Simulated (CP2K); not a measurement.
# Core excitations of pyrimidine at the N K edge

The N K edge of one free molecule of pyrimidine (C₄H₄N₂), computed by linear-response time-dependent DFT in CP2K (PBE with 45 % exact exchange, aug-cc-pVDZ basis) at a relaxed geometry; the core level is corrected by the GW2X method. Each line is drawn as a Gaussian of 0.5 eV full width. The dashed line marks the ionisation threshold.

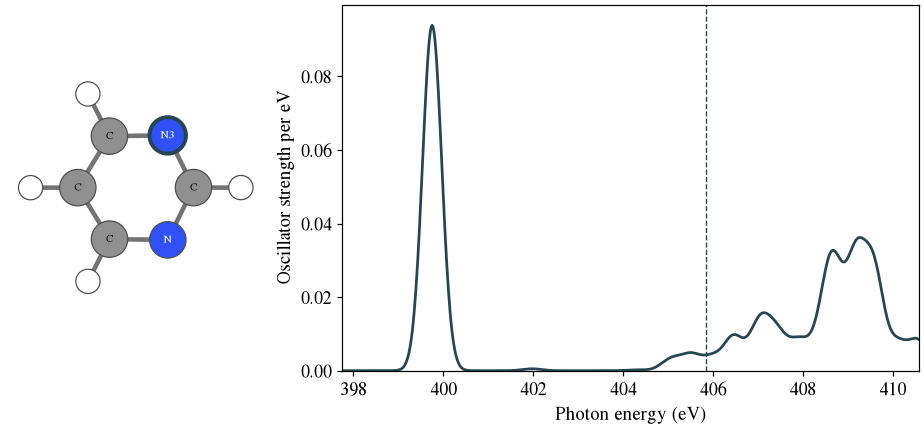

The first maximum lies at 399.8 eV, 6.1 eV below the threshold at 405.9 eV. N3 stands for two atoms with the same bonds; the curves are for one atom. Vibrations are left out, and the scale can be off by about 1 eV. Past the threshold the finite basis replaces the continuum by separate lines, which shouldn't be read one by one.

Measured cost: 14 s on 4 threads of Arm Neoverse V1, shared host (CP2K, core-level spectrum, PBEh(45%), all-electron, C4H4N2, 10 atoms, basis aug-cc-pVDZ).
